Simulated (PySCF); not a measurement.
**Ar⁺: atomic calculation**

- system: Ar⁺, configuration 1s2 2s2 2p6 3s2 3p4 3d1, multiplicity 4.
- method: unrestricted PBE0, def2-QZVPPD, non-relativistic, point nucleus (PySCF)

**Input**
```python
from pyscf import gto, scf, dft, mp, cc
import basis_set_exchange as bse
mol = gto.M(atom="Ar 0 0 0", charge=1, spin=3, symmetry="D2h",
            basis=gto.basis.parse(bse.get_basis("def2-QZVPPD", elements=["Ar"], fmt="nwchem")))
mf = dft.UKS(mol, xc="PBE0")
mf.irrep_nelec = {'Ag': (3, 3), 'B2g': (1, 0), 'B1u': (2, 1), 'B2u': (2, 2), 'B3u': (2, 1)}
mf.kernel()
```

The script is an equivalent of what the driver set up; the driver started from orbitals of its own, so the log can be shorter than this script's would be, and it computed the properties (radii, ⟨L²⟩, response) afterwards. It held the occupations shell by shell, which the script's counts by irreducible representation don't always enforce.

**Log (extracts)**
```
damping factor = 0
level_shift factor = 0
DIIS = <class 'pyscf.scf.diis.CDIIS'>
diis_start_cycle = 1
diis_space = 10
diis_damp = 0
SCF conv_tol = 1e-09
SCF conv_tol_grad = None
number electrons alpha = 10  beta = 7
XC functionals = PBE0
    C. Adamo and V. Barone.,  J. Chem. Phys. 110, 6158 (1999)
    M. Ernzerhof and G. E. Scuseria.,  J. Chem. Phys. 110, 5029 (1999)
cycle= 1 E= -526.208224241862  delta_E= -0.0099  |g|= 0.0228  |ddm|= 0.086
cycle= 2 E= -526.208444578127  delta_E= -0.00022  |g|= 0.00598  |ddm|= 0.0166
cycle= 3 E= -526.208459498974  delta_E= -1.49e-05  |g|= 0.00311  |ddm|= 0.00599
cycle= 4 E= -526.20846226669  delta_E= -2.77e-06  |g|= 0.000345  |ddm|= 0.00188
cycle= 5 E= -526.208462303815  delta_E= -3.71e-08  |g|= 1.49e-05  |ddm|= 0.000205
cycle= 6 E= -526.208462303987  delta_E= -1.72e-10  |g|= 2.17e-06  |ddm|= 2.15e-05
converged SCF energy = -526.208462303987  <S^2> = 3.7559849  2S+1 = 4.0029913
```

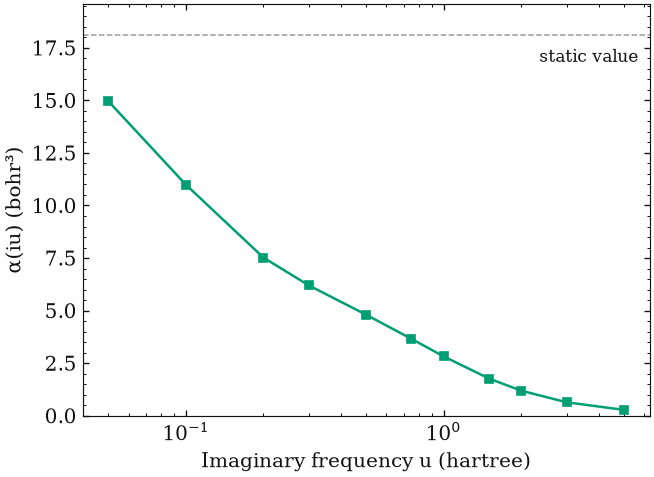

*Dipole polarisability at imaginary frequency of Ar⁺ ([Ne] 3s² 3p⁴ 3d). Coupled response at the PBE0 level; PySCF, def2-QZVPPD, non-relativistic, unrestricted single determinants, no spin-orbit coupling.*

The static dipole polarisability is 18.1 bohr³; α(iu) falls to half of it near u = 0.15 hartree. The Casimir–Polder integral gives C₆ = 50.9 hartree bohr⁶ for two such species.

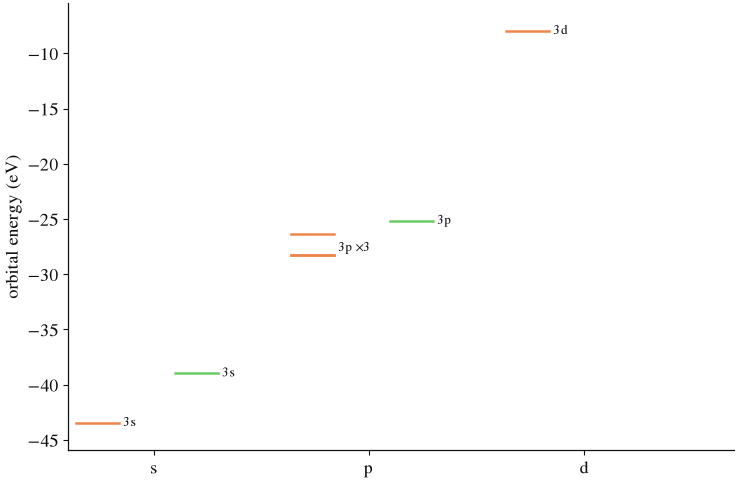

*Orbital energies of the mean field, from the top down to −43.4 eV, by angular momentum, α spin at the left of each column and β at the right; ×n counts the orbitals under one label. Empty levels that the record names by l alone aren't drawn.*

The highest filled orbital is 3d α at −7.97 eV, the lowest empty one p β at −20.1 eV.

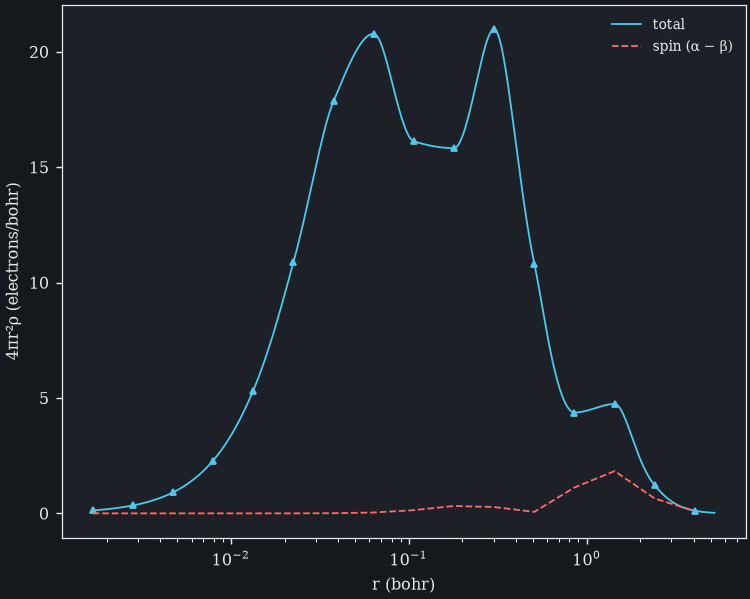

*Spherically averaged radial density 4πr²ρ of the mean field and its spin part; markers are the stored points, which are sparse, and the line is a monotone interpolation between them.*

The largest stored value is 21.0 electrons/bohr at r = 0.30 bohr. Root-mean-square radii of the shells: 1s 0.0999, 2p 0.419, 2s 0.451, 3s 1.46, 3p 1.64, 3d 2.61 bohr.

**Summary**

| quantity | value |
| --- | --- |
| outcome | converged |
| total energy | −526.208462 hartree |
| kinetic energy | 525.493433 hartree |
| ⟨S²⟩ | 3.756 |
| ⟨L²⟩ | 8.02 |
| static polarisability | 18.1 bohr³ |
| C₆ of the like pair | 50.9 hartree bohr⁶ |
| SCF iterations | 6 |
| hardware | 1 CPU thread, shared host |
| CPU time | 23 s (integrals apart) |

**Notes**

This is not the ground configuration of the species. ⟨L²⟩ departs from that of the intended term, so the determinant mixes terms. Caveats: determinant is not a pure L term.
